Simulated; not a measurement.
# Band gap of BiAs (buckled honeycomb monolayer) from density functionals to GW

Wanted: a ladder of band gaps for BiAs (buckled honeycomb monolayer), cheapest first.

Method: density functionals, hybrids and G0W0, plane waves, PAW.

### 1. Set-up

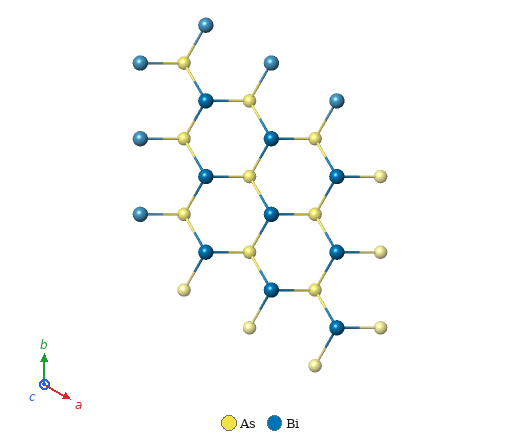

Start, viewed from above; arsenic yellow, bismuth blue. 3×3×1 cells are drawn. Some periodic images of atoms are drawn too.

The cell holds 2 atoms: 1 As and 1 Bi. Its edges and angles: a = 3.930 Å, b = 3.930 Å, c = 26.300 Å, α = 90.0°, β = 90.0°, γ = 120.0°. Vacuum lies along c.

The structure was relaxed with PBEsol. The runs that relaxed it are not among those shown. Spin-orbit coupling is left out unless a step names it. The Coulomb interaction is cut off across the vacuum.

### 2. PBEsol on the 6×6×1 mesh

The cheap functional maps the bands first; the places of the edges decide which points the dearer methods must see.

This step: DFT, PBEsol, plane waves, PAW; PAW set soft_1.

File input.yaml:

```yaml
crystal:
  lattice:
    - [3.9304314177, 0.0, 0.0]
    - [-1.9652157088, 3.4038534556, 0.0]
    - [0.0, 0.0, 26.3]
  atoms:
    - { symbol: As, position: [0.3333333333, 0.6666666667, 0.4706278333] }
    - { symbol: Bi, position: [0.6666666667, 0.3333333333, 0.5293721667] }
  periodic: [true, true, false]
kpoints:
  mp_grid: { grid: [6, 6, 1] }
  band_path:
    path:
      - [0, 0, 0]
      - [0.5, 0, 0]
      - [0.3333333333333, 0.3333333333333, 0]
      - [0, 0, 0]
    npoints: 10
hamiltonian:
  xc: pbesol
  pseudopotentials: { kind: paw, paw: { folder: soft_1 }, xc_functional: pbe }
scf:
  occupations: { method: fermi_dirac, width: 0.02 }
  n_extra_bands: 4
output:
  eigenvalues: true
  forces: true
  stress: true
  write_density: true
  write_potential: true
  elf: true
  volumetric_format: npy
```

Started as:

```bash
$ dft run input.yaml --threads 4 --pin off --max-ram 17510MiB --backend cpu --events-out ev --progress --plain --runs-dir out
```

Numbers of over 12 decimals in the logs are rounded to 6 here.

What it wrote:

```text
scf.n_extra_bands = 4 over 15 filled bands (N_el = 30.0): the run solves 19 bands
Engine: dft, x86_64-unknown-linux-gnu
Pseudopotentials: kind: paw
Pseudopotential: As, paw, valence charge 15, recommended cutoff 420 eV (normal), soft_1/As.paw
Pseudopotential: Bi, paw, valence charge 15, recommended cutoff 420 eV (normal), soft_1/Bi.paw
Functional definition: PBEsol
  exchange = pbesol_x
  correlation = pbesol_c
Crystal: 2 atoms, lattice volume = 351.858 Å³
Basis set: ecut = 420 eV, 6951 PW (Γ), exchange–correlation on 54×54×360 points (8 copies of the dense FFT grid, shifted against one another)
Bands: 19, of which v1, the nominal top of the filled ones, is band 15 counted from 1 (14 counted from 0)
Symmetry: 6 space group operations
Space group: P3m1 (ITA 156), of the structure as read, at distance tolerance 7.1e-5 Å
k-points: 7 of 36 (time reversal used)
Non-local potential: As, projectors of the file, l = 0: 2, l = 1: 2, l = 2: 3, l = 3: 1
Non-local potential: Bi, projectors of the file, l = 0: 2, l = 1: 2, l = 2: 2, l = 3: 1
PAW form: soft (Blöchl's): semilocal exchange-correlation on the pseudo side does not see the compensation charge
PAW frozen core: As, regenerated for the run's functional, and the local potential with it (the file was generated under x = pbe(κ = 0.804, μ = 0.219515), c = pbe(β = 0.066725))
PAW frozen core: Bi, regenerated for the run's functional, and the local potential with it (the file was generated under x = pbe(κ = 0.804, μ = 0.219515), c = pbe(β = 0.066725))
PAW one-centre angular grid: As, 590 points (default); XC on 64 Gauss nodes
PAW one-centre angular grid: Bi, 590 points (default); XC on 64 Gauss nodes
Initial density: superposition of atomic densities (neutral atoms: chi_scale 0, normalization atom)
Initial wavefunctions: pseudopotential atomic-orbital guess
Functional: x = pbesol(κ = 0.804, μ = 0.123457), c = pbesol(β = 0.046)
SCF iter   1: F=—  HF=-17057.313429 eV  |F-HF|=—  |Δ(HF+E_count)|=         —  Δρ=1.10e-2  dr2=1.63e0  ethr=3.10e-3  ⟨swp⟩=13.6  Hψ=1126  notcnv=0
preconditioner: auto → none  [insulator: Δε(μ)=1.420 eV  Ē_g=9.041 eV  σ=0.020 eV  W_gap=1.00  n_scr=14 (ndim 8)  ℏωp=6.3 eV  f_vac=0.769  D(μ)=0.00/eV (n_scr^D=0)  ε∞_Penn≈1.5]
SCF iter   2: F=—  HF=-17058.738603 eV  |F-HF|=—  |Δ(HF+E_count)|=    1.43e0  Δρ=1.88e-2  dr2=1.63e1  ethr=3.10e-3  ⟨swp⟩=5.4  Hψ=388  notcnv=0  recentre
SCF iter   3: F=—  HF=-17057.143208 eV  |F-HF|=—  |Δ(HF+E_count)|=    1.60e0  Δρ=6.87e-3  dr2=4.49e-1  ethr=3.10e-3  ⟨swp⟩=4.6  Hψ=458  notcnv=0
SCF iter   4: F=—  HF=-17057.082773 eV  |F-HF|=—  |Δ(HF+E_count)|=   6.04e-2  Δρ=3.31e-3  dr2=3.16e-2  ethr=1.50e-3  ⟨swp⟩=3.0  Hψ=211  notcnv=0
SCF iter   5: F=—  HF=-17057.076843 eV  |F-HF|=—  |Δ(HF+E_count)|=   5.93e-3  Δρ=3.90e-4  dr2=2.29e-3  ethr=1.05e-4  ⟨swp⟩=4.4  Hψ=272  notcnv=0
SCF iter   6: F=—  HF=-17057.076432 eV  |F-HF|=—  |Δ(HF+E_count)|=   4.11e-4  Δρ=2.30e-4  dr2=8.05e-5  ethr=7.64e-6  ⟨swp⟩=3.1  Hψ=263  notcnv=0
SCF iter   7: F=—  HF=-17057.076459 eV  |F-HF|=—  |Δ(HF+E_count)|=   2.68e-5  Δρ=8.31e-5  dr2=1.13e-5  ethr=2.68e-7  ⟨swp⟩=2.7  Hψ=272  notcnv=0
SCF iter   8: F=—  HF=-17057.076463 eV  |F-HF|=—  |Δ(HF+E_count)|=   4.13e-6  Δρ=1.32e-5  dr2=6.93e-7  ethr=3.76e-8  ⟨swp⟩=2.9  Hψ=241  notcnv=0
SCF iter   9: F=—  HF=-17057.076463 eV  |F-HF|=—  |Δ(HF+E_count)|=   3.33e-8  Δρ=3.77e-6  dr2=1.02e-7  ethr=3.33e-10  ⟨swp⟩=18.9  Hψ=1308  notcnv=0
SCF iter  10: F=-17057.076463 eV  HF=-17057.076463 eV  |F-HF|=2.44e-10  |Δ(HF+E_count)|=   6.74e-9  Δρ=5.51e-7  dr2=1.54e-9  ethr=3.33e-10  ⟨swp⟩=11.6  Hψ=903  notcnv=0
SCF 1 converged in 10 iterations: F = -17057.076463 eV  dr2 = 1.54e-9
[...]
NSCF: frozen V_eff on 31 k-points
SCF converged after 10 iterations
Free energy (F): -17057.076463 eV
Harris-Foulkes:  -17057.076463 eV  (|F-HF|=2.44e-10)
Internal energy: -17057.076463 eV  (E = F + TS)
E sigma→0 (E₀):  -17057.076463 eV
Fermi energy:    -4.203141 eV
--- Per-component energies (eV) ---
  E_band       = -768.431548
  E_kinetic    = 350.995886
  E_local      = -37045.641732  (includes V_loc(G=0)·N_el)
  E_nonlocal   = 18.478308
  E_hartree    = 18259.933583
  E_xc         = -218.948672
  E_vxc        = -202.698647  (∫ρ·V_xc dr)
  E_paw        = -12480.953305  (= ΣΔE_a)
  E_vpaw       = -409.434793  (= ΣTr[D̂ρ^β])
  E_aug_tail   = 0.000205  (compensation charges beyond the density's cutoff)
  E_ewald      = 14058.003040
  E_core_change = 1.056224  (= ΣΔE_core)
  E_smearing   = -0.000000  (= −TS)
  E_closure    = -0.000000  (closes the sum)
  Σ components = -17057.076463   (vs F -17057.076463, Δ=0.00e0)
--- Forces (eV/Å), atoms counted from 1 ---
  atom   1  As    -0.00000000     0.00000000    -0.00426026
  atom   2  Bi     0.00000000     0.00000000     0.00426252
  max |Σ_I F_I| component: 2.26e-6 eV/Å
--- 2D stress c σ (N/m, compression-positive) ---
        0.009783      -0.000000       0.000000
       -0.000000       0.009783       0.000000
        0.000000       0.000000       0.000000
  P = ½ c Tr σ = 0.0098 N/m
--- Band table (eV; the first three rows and the last of 7) ---
  k-point 0: bands = [... 11 lower, -12.5389, -5.4841, -4.7689, -4.7689, -3.6510, -1.4671, -1.4671, -0.7593]
  k-point 1: bands = [... 11 lower, -12.5989, -6.7059, -5.3841, -5.3180, -3.0379, -1.5828 (-1.5828°), -1.0388, -0.3206]
  k-point 2: bands = [... 11 lower, -13.1745, -8.0513, -6.0885, -5.7855, -3.5323, -1.5205, -0.7854, 0.4917]
  k-point 6: bands = [... 11 lower, -14.5921, -8.5582, -6.8718, -6.7284, -3.1695, -1.3249, -0.7135, 2.2115]
  ° read free of the cell's end (the report's vacuum.weakly_bound_levels)
```

Elapsed: 2.1 s, on 4 threads of Intel Xeon 6975P-C (Granite Rapids), shared host; peak memory 0.63 GiB; 7.3 s of CPU time.

Numbers from this step:

```
filled bands                    : 15
gap                             : 1.118 eV
valence top at                  : Γ
conduction bottom at            : Γ
least direct gap                : 1.118 eV
cell height                     : 26.3 Å
thickness between outer atoms   : 1.545 Å
ionisation potential (top face) : 4.297 eV
electron affinity (top face)    : 3.179 eV
```

The gap is direct, at Γ.

### 3. PBEsol+SOC on the 6×6×1 mesh

Spin-orbit coupling can split or shift the edges; a non-collinear run measures by how much.

This step: DFT, PBEsol with spin-orbit coupling, plane waves, PAW; PAW set soft_1.

Changes to input.yaml since step 2:

```diff
@@ -20,6 +20,9 @@
   xc: pbesol
-  pseudopotentials: { kind: paw, paw: { folder: soft_1 }, xc_functional: pbe }
+  pseudopotentials: { kind: paw_fr, paw: { folder: soft_1 }, xc_functional: pbe }
 scf:
   occupations: { method: fermi_dirac, width: 0.02 }
-  n_extra_bands: 4
+  n_extra_bands: 8
+magnetization:
+  noncollinear: true
+  spin_orbit: true
 output:
```

What it wrote:

```text
[...]
non-collinear run that drives no moment, with spin-orbit: no starting moment large enough to seed its density (crystal.atoms[].spin), no starting occupations that ask for one, no magnetisation constraint and no magnetic field, so the semilocal B_xc is pinned to zero
Crystal: 2 atoms, lattice volume = 351.858 Å³
Basis set: ecut = 420 eV, 6951 PW (Γ), exchange–correlation on 54×54×360 points (8 copies of the dense FFT grid, shifted against one another)
Bands: 38, of which v1, the nominal top of the filled ones, is band 30 counted from 1 (29 counted from 0)
Symmetry: 6 space group operations + 6 with time reversal
[...]
k-points: 7 of 36 (time reversal used)
Projection manifold: j_resolved (fully-relativistic pseudo-atomic orbitals)
[...]
--- Forces (eV/Å), atoms counted from 1 ---
  atom   1  As     0.00000000    -0.00000000    -0.04940461
  atom   2  Bi     0.00000000     0.00000000     0.04941144
  max |Σ_I F_I| component: 6.83e-6 eV/Å
--- 2D stress c σ (N/m, compression-positive) ---
        0.192644      -0.000000       0.000000
       -0.000000       0.192644       0.000000
        0.000000       0.000000       0.000000
  P = ½ c Tr σ = 0.1926 N/m
--- Band table (eV; the first three rows and the last of 7) ---
  k-point 0: bands = [... 26 lower, -4.8708, -4.8708, -4.4489, -4.4489, -3.6906, -3.6906, -2.0240 (-2.0240°), -2.0240 (-2.0240°), ... 4 higher]
  k-point 1: bands = [... 26 lower, -5.8709, -5.4824, -5.0395, -5.0348, -3.1691, -3.0201, -2.0215 (-2.0215°), -1.4025 (-1.4025°), ... 4 higher]
  k-point 2: bands = [... 26 lower, -6.5514, -6.1538, -5.6040, -5.5177, -3.6767, -3.3538, -1.8430, -1.3105, ... 4 higher]
  k-point 6: bands = [... 26 lower, -7.4437, -6.6251, -6.6177, -6.5537, -3.3610, -2.9483, -1.6797, -1.0578, ... 4 higher]
  ° read free of the cell's end (the report's vacuum.weakly_bound_levels)
[key lines of the parts left out:]
SCF converged after 9 iterations
Magnetization: |M| = 0.0000 μB,  M = (+0.0000, +0.0000, +0.0000) μB
Free energy (F): -17098.089151 eV
Fermi energy:    -4.078906 eV
```

It took 10 s on 4 threads; peak memory 1.4 GiB; 39 s of CPU time.

This step gave:

| Property | Result |
| --- | --- |
| filled bands | 30 |
| gap | 0.7480 eV |
| valence top at | Γ |
| conduction bottom at | k = (0.300, 0.000, 0.000) |
| least direct gap | 0.7584 eV |
| cell height | 26.3 Å |
| thickness between outer atoms | 1.545 Å |
| ionisation potential (top face) | 3.983 eV |
| electron affinity (top face) | 3.235 eV |

The gap stands −0.37 eV against PBEsol, and the conduction bottom moves to (0.300, 0.000, 0.000).

### 4. r2SCAN on the 6×6×1 mesh

The meta-GGA depends on the orbitals through the kinetic-energy density, which usually opens the gap somewhat.

This step: DFT, r2SCAN, plane waves, PAW; PAW set soft_1.

input.yaml, the sections that differ from step 3:

```yaml
kpoints:
  mp_grid: { grid: [6, 6, 1] }
  band_path:
    path: [[0.0, 0.0, 0.0], [0.5, 0.0, 0.0], [0.3333333333, 0.3333333333, 0.0]]
    npoints: 1
hamiltonian:
  xc: r2scan
  pseudopotentials: { kind: paw, paw: { folder: soft_1 } }
scf:
  occupations: { method: fixed }
  n_extra_bands: 4
# crystal, output: as in step 3
# magnetization: removed
```

What it wrote:

```text
[...]
Crystal: 2 atoms, lattice volume = 351.858 Å³
Basis set: ecut = 500 eV, 8945 PW (Γ), exchange–correlation on 120×120×768 points (64 copies of the dense FFT grid, shifted against one another)
Bands: 19, of which v1, the nominal top of the filled ones, is band 15 counted from 1 (14 counted from 0)
Symmetry: 6 space group operations
[...]
k-point 1: bands = [... 11 lower, -12.9419, -6.8857, -5.5594, -5.5115, -2.8946, -1.3783 (-1.3783°), -0.9532, -0.1364]
  k-point 2: bands = [... 11 lower, -13.5511, -8.2905, -6.3115, -5.9601, -3.4037, -1.3114, -0.6735, 0.7372]
  k-point 6: bands = [... 11 lower, -15.1032, -8.7946, -7.0810, -6.9553, -3.0547, -1.1356, -0.5383, 2.5931]
  ° read free of the cell's end (the report's vacuum.weakly_bound_levels)
[key lines of the parts left out:]
SCF converged after 9 iterations
Free energy (F): -17277.685552 eV
Fermi energy:    -4.946471 eV
P = ½ c Tr σ = 0.4752 N/m
```

Run time: 3.5 s. Hardware: 4 threads; peak memory 1.2 GiB; 13 s of CPU time.

This step gave:

| Property | Result |
| --- | --- |
| gap | 1.517 eV |
| valence top at | Γ |
| conduction bottom at | Γ |
| least direct gap | 1.517 eV |
| ionisation potential (top face) | 4.404 eV |
| electron affinity (top face) | 2.886 eV |

The gap stands +0.40 eV against PBEsol.

### 5. HSE06 on the 3×3×1 mesh

HSE06 mixes in a quarter of exact exchange at short range. Exchange couples all pairs of k points, which makes a full band path dear, so levels are read on the mesh and at chosen points.

This step: DFT, HSE06, plane waves, PAW; PAW set soft_1.

Changes to input.yaml since step 4:

```diff
@@ -10,3 +10,3 @@
 kpoints:
-  mp_grid: { grid: [6, 6, 1] }
+  mp_grid: { grid: [3, 3, 1] }
   band_path:
@@ -15,3 +15,3 @@
 hamiltonian:
-  xc: r2scan
+  xc: hse06
   pseudopotentials: { kind: paw, paw: { folder: soft_1 } }
@@ -20,6 +20,5 @@
   n_extra_bands: 4
+  convergence: { dr2_threshold: 1.0e-10 }
 output:
   eigenvalues: true
-  forces: true
-  stress: true
   write_density: true
```

What it wrote:

```text
[...]
davidson cushion auto → on  (no smearing: the cushion is to keep the highest requested band from converging to the state above it; pin scf.eigensolver.cushion to override)
Crystal: 2 atoms, lattice volume = 351.858 Å³
Basis set: ecut = 420 eV, 6951 PW (Γ)
Bands: 19, of which v1, the nominal top of the filled ones, is band 15 counted from 1 (14 counted from 0)
Symmetry: 6 space group operations
[...]
k-points: 3 of 9 (time reversal used)
[...]
Internal energy: -17259.492610 eV  (E = F + TS)
E sigma→0 (E₀):  -17259.492610 eV
Fermi energy:    -4.915990 eV
[...]
--- Band table (eV) ---
  k-point 0: bands = [... 11 lower, -13.2280, -5.6093, -4.9160, -4.9160, -3.0706, -0.8880, -0.8880, -0.7289]
  k-point 1: bands = [... 11 lower, -13.9201, -8.4341, -6.3455, -5.9612, -3.0613, -0.9554, -0.1519, 0.5921]
  k-point 2: bands = [... 11 lower, -15.6065, -8.9603, -7.1806, -7.0094, -2.6972, -0.7422, -0.1058, 2.5283]
  the weakly bound empty levels are not read free of the cell's end (exact_exchange)
[key lines of the parts left out:]
Free energy (F): -17259.492610 eV
```

The job ended after 12 s (4 threads; peak memory 1 GiB).

Numbers from this step:

```yaml
gap: 1.845 eV
valence_top_at: Γ
conduction_bottom_at: Γ
least_direct_gap: 1.845 eV
ionisation_potential_top_face: 4.400 eV
electron_affinity_top_face: 2.554 eV
```

The gap stands +0.73 eV against PBEsol.

### 6. PBE0 on the 3×3×1 mesh

PBE0 differs from HSE06 by long-range exchange, so the pair shows what that tail is worth.

This step: DFT, PBE0, plane waves, PAW; PAW set soft_1.

input.yaml, the sections that differ from step 5:

```yaml
hamiltonian:
  xc: pbe0
  pseudopotentials: { kind: paw, paw: { folder: soft_1 } }
scf:
  occupations: { method: fixed }
  n_extra_bands: 4
output:
  eigenvalues: true
# crystal, kpoints: as in step 5
```

What it wrote:

```text
[...]
Crystal: 2 atoms, lattice volume = 351.858 Å³
Basis set: ecut = 420 eV, 6951 PW (Γ)
Bands: 19, of which v1, the nominal top of the filled ones, is band 15 counted from 1 (14 counted from 0)
Symmetry: 6 space group operations
[...]
k-points: 3 of 9 (time reversal used)
[...]
Internal energy: -17256.359076 eV  (E = F + TS)
E sigma→0 (E₀):  -17256.359076 eV
Fermi energy:    -5.271072 eV
[...]
--- Band table (eV) ---
  k-point 0: bands = [... 11 lower, -13.6451, -5.9482, -5.2711, -5.2711, -2.7284, -0.5457, -0.5281, -0.5281]
  k-point 1: bands = [... 11 lower, -14.3341, -8.8237, -6.7136, -6.3196, -2.7218, -0.5989, 0.2159, 0.8130]
  k-point 2: bands = [... 11 lower, -16.0353, -9.3508, -7.5582, -7.3820, -2.3576, -0.3785, 0.2634, 2.8559]
  the weakly bound empty levels are not read free of the cell's end (exact_exchange)
[key lines of the parts left out:]
Free energy (F): -17256.359076 eV
```

Elapsed: 11 s, on 4 threads; peak memory 1 GiB; 37 s of CPU time.

This step gave:

```yaml
gap: 2.543 eV
valence_top_at: Γ
conduction_bottom_at: Γ
least_direct_gap: 2.543 eV
ionisation_potential_top_face: 4.753 eV
electron_affinity_top_face: 2.211 eV
```

The gap stands +1.42 eV against PBEsol.

(Continued in part 2 of 2.)

[Paths, hosts, dates, memory and timing lines, banners, echoed tables and standing remarks are left out of the program output.]

[Logs are printed without paths, hosts, clocks, repeated set-up lines and the standing remarks that a program may print on its own settings, such as how far it seeks lower states.]

[Runs of the session that timed out or met a known fault of the program may be left out.]

[Cells called generated may have been cut or substituted from an entry of the Crystallography Open Database or the Materials Project.]

[Hosts, paths, dates, database ids (printed as entryN), source tags and the programs' standing remarks are cut or masked in the printed files.]
